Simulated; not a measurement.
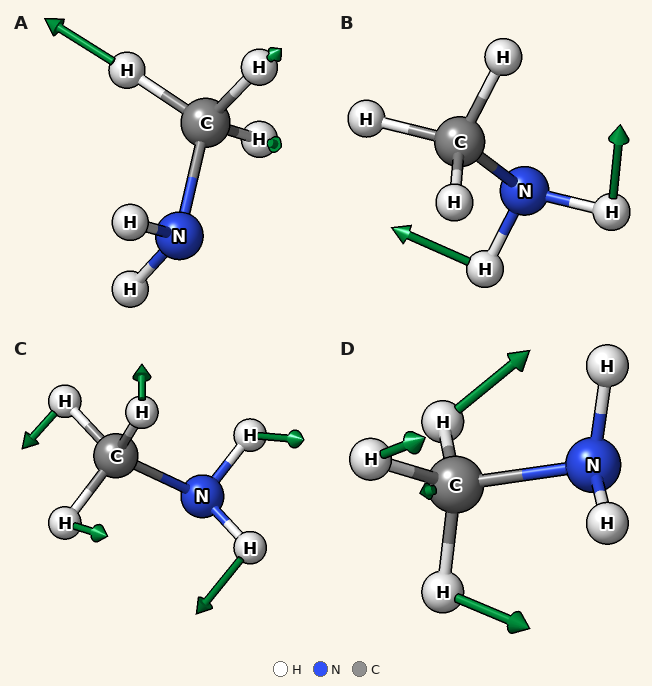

4 normal modes of one molecule or complex, as arrows. Harmonic vibrations computed with RKS PBE0-D4/def2-TZVP at a stationary point of the same level.

Match the panels to the wavenumbers 305 cm⁻¹, 1452 cm⁻¹, 1664 cm⁻¹, 2987 cm⁻¹.

Answer. A: 2987 cm⁻¹, C–H stretching
B: 1664 cm⁻¹, H–N–H bending
C: 305 cm⁻¹, a torsion or out-of-plane motion in which bond lengths and bond angles hardly change
D: 1452 cm⁻¹, angle bending

Cost: the PBE0-D4/def2-TZVP vibrational analysis behind this (7 atoms in its input) took 7.5 s of wall time on 8 threads of Arm Neoverse V2. The host was shared, so the time is rough. The program was a development build.
